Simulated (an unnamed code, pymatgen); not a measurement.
# What cell gives these lines?

Radiation: neutrons of λ = 1.622 Å. One phase. It contains Na and N. Its calculated density is 2.81 g/cm³.

The pattern is calculated, not measured: kinematic powder neutron diffraction, constant wavelength, bound coherent scattering lengths of natural elements, Lorentz factor 1/(sin² θ cos θ), nuclear scattering alone (pymatgen; no thermal factor). Listed are all lines between 0° and 90°.

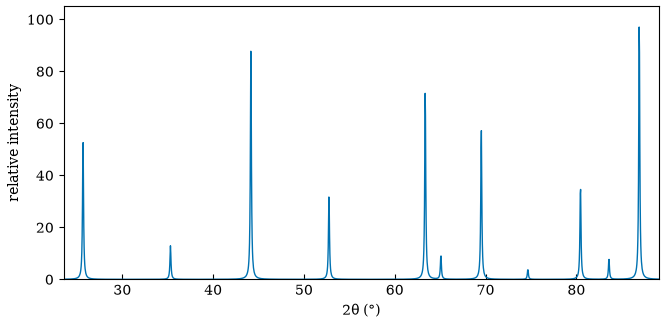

| 2θ (°) | d (Å) | I |
| --- | --- | --- |
| 25.670 | 3.6507 | 54.2 |
| 35.299 | 2.6749 | 12.9 |
| 44.156 | 2.1577 | 88.6 |
| 52.756 | 1.8254 | 32.4 |
| 63.356 | 1.5443 | 73.2 |
| 65.080 | 1.5078 | 9.3 |
| 69.528 | 1.4223 | 58.6 |
| 74.657 | 1.3374 | 3.9 |
| 80.451 | 1.2558 | 36.4 |
| 83.586 | 1.2169 | 7.9 |
| 86.925 | 1.1790 | 100.0 |

Q: What are the crystal system, the lattice parameters and the possible space groups?

A cell with hexagonal axes accounts for every line: 1/d² = 4(h² + hk + k²)/(3a²) + l²/c². Least squares over the listed lines gives 4/(3a²) = 0.139764 and 1/c² = 0.075031 Å⁻².

| 2θ (°) | 1/d² obs | hkl | 1/d² calc |
| --- | --- | --- | --- |
| 25.670 | 0.07503 | 001 | 0.07503 |
| 35.299 | 0.13976 | 100 | 0.13976 |
| 44.156 | 0.21480 | 101 | 0.21480 |
| 52.756 | 0.30012 | 002 | 0.30012 |
| 63.356 | 0.41929 | 110 | 0.41929 |
| 65.080 | 0.43989 | 102 | 0.43989 |
| 69.528 | 0.49432 | 111 | 0.49432 |
| 74.657 | 0.55905 | 200 | 0.55906 |
| 80.451 | 0.63409 | 201 | 0.63409 |
| 83.586 | 0.67528 | 003 | 0.67528 |
| 86.925 | 0.71942 | 112 | 0.71942 |

Cell: a = 3.0887 Å, c = 3.6507 Å; volume 30.2 Å³.

In the true structure no condition holds for general hkl: the lattice is primitive. The space group sets no further condition on zones or rows. Absences alone leave P3, P-3, P312, P321, P3m1, P31m, P-31m, P-3m1, P6, P-6, P6/m, P622, P6mm, P-6m2, P-62m and P6/mmm; intensities must choose among them.

The cell's mass is ρV/1.6605 = 51 u, which 1 × NaN2 (51.00 u each) matches.

The structure behind the pattern is NaN2 in P6/mmm (no. 191):

| site | atom | x | y | z |
| --- | --- | --- | --- | --- |
| 1a | Na | 0 | 0 | 0 |
| 2d | N | 2/3 | 1/3 | 1/2 |

The structure is made up (other elements in a known structure type) and was relaxed with DFT (r2SCAN) in that symmetry; it need not be stable.

Wall times of the underlying runs (NaN2), all on 4 threads of Arm Neoverse V2, shared host:

| program | run | level | atoms | k-mesh | cutoff | wall time |
| --- | --- | --- | --- | --- | --- | --- |
| pymatgen | neutron powder pattern | – | – | – | – | 1.2 s |
| unnamed code | cell relaxation | r2SCAN | 3 | 9×9×7 | 500 eV | 7.7 s |

[A formula made up here can match a known compound.]
